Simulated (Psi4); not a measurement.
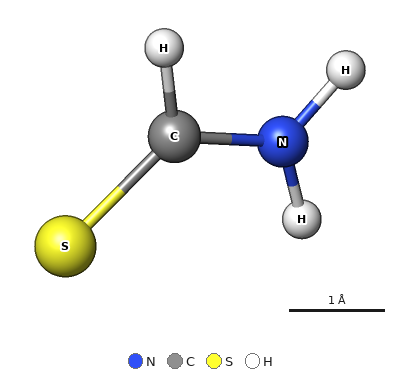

The structure as given in the input (ball-and-stick view, seen at a tilt). Bond lengths as drawn: C–H 1.09 Å, C–N 1.33 Å, C–S 1.63 Å and H–N 1.00 to 1.01 Å.

# Run report: CH$_{3}$NS, energy and gradient calculation

CH$_{3}$NS, SMILES NC=S, computed with revPBE/aug-cc-pVDZ, RKS (Psi4 1.11).

The geometry comes from this level: PBE0-D4/def2-TZVP.

**What the program printed**
```
Psi4 1.11 release

gradient() will perform analytic gradient computation.

   => Loading Basis Set <=

    Name: AUG-CC-PVDZ
    Role: ORBITAL
    Keyword: BASIS

         ---------------------------------------------------------
                                   SCF
                              RKS Reference
                        1 Threads,   2098 MiB Core
         ---------------------------------------------------------

  ==> Geometry <==

    Molecular point group: c1
    Full point group: C1

    Geometry (in Angstrom), charge = 0, multiplicity = 1:

       Center              X                  Y                   Z               Mass
    ------------   -----------------  -----------------  -----------------  -----------------
         N           -0.000002278754     0.674756623144    -1.476470713971    14.003074004430
         C           -0.000002278754     0.674756623144    -0.142175713971    12.000000000000
         S           -0.000002278754    -0.643615266916     0.816423743987    31.972071174400
         H            0.000006622395    -0.204550735784    -1.968007951503     1.007825032230
         H            0.000186351369     1.530397679119    -2.003618945334     1.007825032230
         H           -0.000061888423     1.682578744873     0.279001003002     1.007825032230

  Running in c1 symmetry.

  Rotational constants: A =      2.10615  B =      0.20448  C =      0.18638 [cm^-1]
  Rotational constants: A =  63140.70061  B =   6130.08024  C =   5587.60212 [MHz]
  Nuclear repulsion =   95.091810876653966

  Charge       = 0
  Multiplicity = 1
  Electrons    = 32
  Nalpha       = 16
  Nbeta        = 16

  ==> Algorithm <==

  SCF Algorithm Type is PK.
  DIIS enabled.
  MOM disabled.
  Fractional occupation disabled.
  Guess Type is SAD.
  Energy threshold   = 1.00e-09
  Density threshold  = 1.00e-08
  Integral threshold = 1.00e-12

  ==> Primary Basis <==

  Basis Set: AUG-CC-PVDZ
    Blend: AUG-CC-PVDZ
    Number of shells: 44
    Number of basis functions: 100
    Number of Cartesian functions: 106
    Spherical Harmonics?: true
    Max angular momentum: 2

  ==> DFT Potential <==

   => LibXC <=

    Version 7.1.2

   => Composite Functional: REVPBE <=

    revPBE GGA Exchange-Correlation Functional

    Deriv               =              1
    GGA                 =           TRUE
    Meta                =          FALSE

    Exchange Hybrid     =          FALSE
    MP2 Hybrid          =          FALSE

   => Exchange Functionals <=

    1.0000   XC_GGA_X_PBE_R

   => Correlation Functionals <=

    1.0000     XC_GGA_C_PBE

   => LibXC Density Thresholds  <==

    XC_GGA_C_PBE:  1.00E-12
    XC_GGA_X_PBE_R:  1.00E-15

   => Molecular Quadrature <=

    Radial Scheme          =       TREUTLER
    Pruning Scheme         =           NONE
    Nuclear Scheme         =       TREUTLER

    Blocking Scheme        =         OCTREE
    BS radius alpha        =              1
    Pruning alpha          =              1
    Radial Points          =             99
    Spherical Points       =            590
    Total Points           =         337550
    Total Blocks           =           2481
    Max Points             =            256
    Max Functions          =            100
    Weights Tolerance      =       1.00E-15

  ==> Integral Setup <==

  Using in-core PK algorithm.
   Calculation information:
      Number of atoms:                   6
      Number of AO shells:              44
      Number of primitives:            124
      Number of atomic orbitals:       106
      Number of basis functions:       100

      Integral cutoff                 1.00e-12
      Number of threads:                 1

  Performing in-core PK
  Using 25507550 doubles for integral storage.
  We computed 490401 shell quartets total.
  Whereas there are 490545 unique shell quartets.

  ==> DiskJK: Disk-Based J/K Matrices <==

    J tasked:                  Yes
    K tasked:                   No
    wK tasked:                  No
    Memory [MiB]:              762
    Schwarz Cutoff:          1E-12

  Cached 50.0% of DFT collocation blocks in 0.474 [GiB].

  Minimum eigenvalue in the overlap matrix is 2.5061036829E-04.
  Reciprocal condition number of the overlap matrix is 2.7254386658E-05.
    Using symmetric orthogonalization.

  ==> Pre-Iterations <==

  SCF Guess: Superposition of Atomic Densities via on-the-fly atomic UHF (no occupation information).

   -------------------------
    Irrep   Nso     Nmo
   -------------------------
     A        100     100
   -------------------------
    Total     100     100
   -------------------------

  ==> Iterations <==

                        Total Energy        Delta E     RMS |[F,P]|

   @RKS iter SAD:  -492.45901166879787   -4.92459e+02   0.00000e+00
   @RKS iter   1:  -492.27987669221011    1.79135e-01   9.93755e-03 DIIS/ADIIS
   @RKS iter   2:  -490.48446001275653    1.79542e+00   1.92529e-02 DIIS/ADIIS
   @RKS iter   3:  -492.76027276956984   -2.27581e+00   1.51818e-03 DIIS/ADIIS
   @RKS iter   4:  -492.74134130777219    1.89315e-02   2.29354e-03 DIIS/ADIIS
   @RKS iter   5:  -492.77495442642095   -3.36131e-02   2.91419e-04 DIIS/ADIIS
   @RKS iter   6:  -492.77528172997012   -3.27304e-04   1.58653e-04 DIIS/ADIIS
   @RKS iter   7:  -492.77542774971295   -1.46020e-04   4.38634e-05 DIIS
   @RKS iter   8:  -492.77543932962328   -1.15799e-05   8.19209e-06 DIIS
   @RKS iter   9:  -492.77543974194413   -4.12321e-07   2.07271e-06 DIIS
   @RKS iter  10:  -492.77543977291208   -3.09680e-08   3.80476e-07 DIIS
   @RKS iter  11:  -492.77543977369828   -7.86201e-10   4.28998e-08 DIIS
   @RKS iter  12:  -492.77543977370851   -1.02318e-11   9.03940e-09 DIIS
  Energy and wave function converged.

  ==> Post-Iterations <==

   Electrons on quadrature grid:
      Ntotal   =   32.0000000548 ; deviation = 5.478e-08

    Orbital Energies [Eh]
    ---------------------

    Doubly Occupied:

       1A    -88.044584     2A    -14.068459     3A     -9.995897
       4A     -7.645419     5A     -5.662493     6A     -5.658872
       7A     -5.652499     8A     -0.887916     9A     -0.691833
      10A     -0.567622    11A     -0.520137    12A     -0.430995
      13A     -0.349667    14A     -0.333763    15A     -0.218014
      16A     -0.187049

    Virtual:

      17A     -0.071514    18A     -0.038316    19A     -0.009542
      20A      0.008710    21A      0.028731    22A      0.043079
      23A      0.065149    24A      0.068709    25A      0.072341
      26A      0.085227    27A      0.090781    28A      0.099791
      29A      0.103834    30A      0.106472    31A      0.123093
      32A      0.157322    33A      0.189886    34A      0.196021
      35A      0.205559    36A      0.209621    37A      0.233454
      38A      0.259095    39A      0.265867    40A      0.290577
      41A      0.299543    42A      0.336718    43A      0.338573
      44A      0.360734    45A      0.396034    46A      0.412051
      47A      0.414152    48A      0.435525    49A      0.459397
      50A      0.469713    51A      0.472383    52A      0.488039
      53A      0.519092    54A      0.544289    55A      0.564598
      56A      0.596814    57A      0.602440    58A      0.643358
      59A      0.667834    60A      0.684890    61A      0.701705
      62A      0.724446    63A      0.760482    64A      0.774208
      65A      0.827293    66A      0.848283    67A      0.903507
      68A      0.919698    69A      0.946030    70A      0.969205
      71A      1.039816    72A      1.053364    73A      1.139427
      74A      1.146687    75A      1.251965    76A      1.273167
      77A      1.335745    78A      1.364439    79A      1.477728
      80A      1.555315    81A      1.578282    82A      1.659793
      83A      1.723789    84A      1.755860    85A      1.779121
      86A      1.846522    87A      1.899784    88A      1.909977
      89A      1.966755    90A      2.039915    91A      2.076607
      92A      2.182438    93A      2.282971    94A      2.342756
      95A      2.394490    96A      2.471069    97A      2.591116
      98A      2.775124    99A      3.067092   100A      3.177074

    Final Occupation by Irrep:
              A
    DOCC [    16 ]
    NA   [    16 ]
    NB   [    16 ]

  @RKS Final Energy:  -492.77543977370851

   => Energetics <=

    Nuclear Repulsion Energy =             95.0918108766539660
    One-Electron Energy =                -865.9958860871325896
    Two-Electron Energy =                 317.1577673862277607
    DFT Exchange-Correlation Energy =     -39.0291319494576712
    Empirical Dispersion Energy =           0.0000000000000000
    VV10 Nonlocal Energy =                  0.0000000000000000
    Total Energy =                       -492.7754397737085128

Computation Completed

Properties will be evaluated at   0.000000,   0.000000,   0.000000 [a0]

Properties computed using the SCF density matrix

 Multipole Moments:

 ------------------------------------------------------------------------------------
     Multipole            Electronic (a.u.)      Nuclear  (a.u.)        Total (a.u.)
 ------------------------------------------------------------------------------------

 L = 1.  Multiply by 2.5417464519 to convert [e a0] to [Debye]
 Dipole X            :         -0.0000218            0.0001228            0.0001010
 Dipole Y            :         -1.8112791            2.8013631            0.9900840
 Dipole Z            :          2.0549739           -3.4358911           -1.3809173
 Magnitude           :                                                    1.6991759

 ------------------------------------------------------------------------------------

	total time  =         20 seconds =       0.33 minutes

         ------------------------------------------------------------
                                   SCF GRAD
         ------------------------------------------------------------

  ==> Geometry <==

    Molecular point group: c1
    Full point group: C1

    Geometry (in Angstrom), charge = 0, multiplicity = 1:

       Center              X                  Y                   Z               Mass
    ------------   -----------------  -----------------  -----------------  -----------------
         N           -0.000002278754     0.674756623144    -1.476470713971    14.003074004430
         C           -0.000002278754     0.674756623144    -0.142175713971    12.000000000000
         S           -0.000002278754    -0.643615266916     0.816423743987    31.972071174400
         H            0.000006622395    -0.204550735784    -1.968007951503     1.007825032230
         H            0.000186351369     1.530397679119    -2.003618945334     1.007825032230
         H           -0.000061888423     1.682578744873     0.279001003002     1.007825032230

  Nuclear repulsion =   95.091810876653966

  ==> Basis Set <==

  Basis Set: AUG-CC-PVDZ
    Blend: AUG-CC-PVDZ
    Number of shells: 44
    Number of basis functions: 100
    Number of Cartesian functions: 106
    Spherical Harmonics?: true
    Max angular momentum: 2

  ==> DirectJKGrad: Integral-Direct SCF Gradients <==

    Gradient:                    1
    J tasked:                  Yes
    K tasked:                   No
    wK tasked:                  No
    Integrals threads:           1
    Schwarz Cutoff:          1E-12

  ==> DFT Potential <==

   => LibXC <=

    Version 7.1.2

   => Composite Functional: REVPBE <=

    revPBE GGA Exchange-Correlation Functional

    Deriv               =              1
    GGA                 =           TRUE
    Meta                =          FALSE

    Exchange Hybrid     =          FALSE
    MP2 Hybrid          =          FALSE

   => Exchange Functionals <=

    1.0000   XC_GGA_X_PBE_R

   => Correlation Functionals <=

    1.0000     XC_GGA_C_PBE

   => LibXC Density Thresholds  <==

    XC_GGA_C_PBE:  1.00E-12
    XC_GGA_X_PBE_R:  1.00E-15

   => Molecular Quadrature <=

    Radial Scheme          =       TREUTLER
    Pruning Scheme         =           NONE
    Nuclear Scheme         =       TREUTLER

    Blocking Scheme        =         OCTREE
    BS radius alpha        =              1
    Pruning alpha          =              1
    Radial Points          =             99
    Spherical Points       =            590
    Total Points           =         337550
    Total Blocks           =           2481
    Max Points             =            256
    Max Functions          =            100
    Weights Tolerance      =       1.00E-15

  -Total Gradient:
     Atom            X                  Y                   Z
    ------   -----------------  -----------------  -----------------
       1        0.000000539734    -0.000201203982     0.011461682781
       2        0.000003054291    -0.010404173901    -0.004819852641
       3        0.000000722532     0.020726107112    -0.015715718535
       4       -0.000002277442     0.009080317825     0.006238910335
       5        0.000000756142    -0.009456710589     0.006681808738
       6       -0.000002796517    -0.009745447967    -0.003854958611

	total time  =         10 seconds =       0.17 minutes

Properties will be evaluated at   0.000000,   0.000000,   0.000000 [a0]

Properties computed using the REVPBE density matrix

 Multipole Moments:

 ------------------------------------------------------------------------------------
     Multipole            Electronic (a.u.)      Nuclear  (a.u.)        Total (a.u.)
 ------------------------------------------------------------------------------------

 L = 1.  Multiply by 2.5417464519 to convert [e a0] to [Debye]
 Dipole X            :         -0.0000218            0.0001228            0.0001010
 Dipole Y            :         -1.8112791            2.8013631            0.9900840
 Dipole Z            :          2.0549739           -3.4358911           -1.3809173
 Magnitude           :                                                    1.6991759

 L = 2.  Multiply by 1.3450342976 to convert [e a0^2] to [Debye ang]
 Quadrupole XX       :        -20.5586060            0.0000001          -20.5586058
 Quadrupole XY       :         -0.0002994            0.0006542            0.0003547
 Quadrupole XZ       :          0.0010021           -0.0014568           -0.0004548
 Quadrupole YY       :        -80.7737649           63.4283021          -17.3454628
 Quadrupole YZ       :         63.7081584          -64.8189423           -1.1107840
 Quadrupole ZZ       :       -138.0018686          121.4561765          -16.5456921
 Traceless XX        :         59.2194739          -61.6281595           -2.4086856
 Traceless YY        :         -0.9956851            1.8001425            0.8044574
 Traceless ZZ        :        -58.2237888           59.8280169            1.6042282

 ------------------------------------------------------------------------------------
  Mulliken Charges: (a.u.)
   Center  Symbol    Alpha    Beta     Spin     Total
       1     N     3.42768  3.42768  0.00000  0.14464
       2     C     2.73829  2.73829  0.00000  0.52343
       3     S     8.07360  8.07360  0.00000 -0.14719
       4     H     0.53460  0.53460  0.00000 -0.06920
       5     H     0.52790  0.52790  0.00000 -0.05579
       6     H     0.69794  0.69794  0.00000 -0.39588

   Total alpha = 16.00000, Total beta = 16.00000, Total charge =  0.00000

    Psi4 run time: 0:00:30.20
```

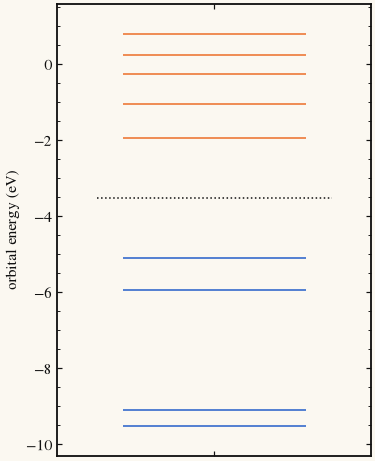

Orbital energies near the frontier; the dotted line parts filled from empty levels, and levels within 0.02 eV of each other stand side by side. Highest filled −5.09 eV, lowest empty −1.95 eV, 3.14 eV apart.

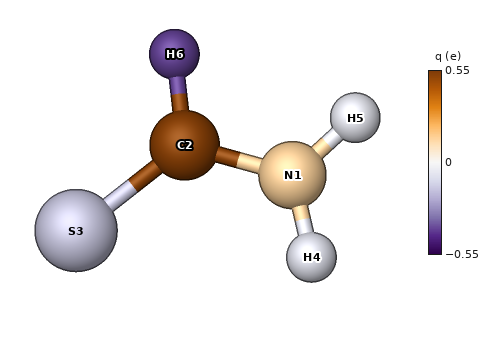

Mulliken charges, as the colour of each atom (ball-and-stick view, seen on its broad side; atoms are numbered from 1 in the order of the input). By element: N +0.14, C +0.52, S −0.15 and H −0.40 to −0.06 e.

This output came from the following input.

**Input file (calc.inp)**
```
memory 2.2 GB

molecule {
  0 1
  N
  C 1 1.334295
  S 2 1.630036 1 126.02122
  H 1 1.007368 2 119.20541 3 -0.00058
  H 1 1.004991 4 119.15796 2 179.98712
  H 2 1.092289 1 112.68043 5 0.01602
  units angstrom
  symmetry c1
}

set globals {
  basis aug-cc-pVDZ
  puream true
  e_convergence 1e-09
  d_convergence 1e-08
  scf_type pk
  dft_radial_points 99
  dft_spherical_points 590
}

energy_value, wavefunction = gradient('revpbe', return_wfn=True)
oeprop(wavefunction, 'QUADRUPOLE', 'DIPOLE', 'MULLIKEN_CHARGES', title='REVPBE')
```

Launch command:
```bash
psi4 -i calc.inp -o calc.out -n 1
```

**Key numbers**

| quantity | value |
| --- | --- |
| outcome | converged |
| total energy | −492.775440 hartree |
| basis functions | 100 |
| largest force | 1.338 eV/Å |
| HOMO | −5.09 eV |
| LUMO | −1.95 eV |
| dipole moment | 4.32 D |
| hardware | 1 thread of AMD EPYC (Zen 3), 176 GiB of memory available, shared host |
| wall time | 32 s |
| peak memory | 0.99 GiB |
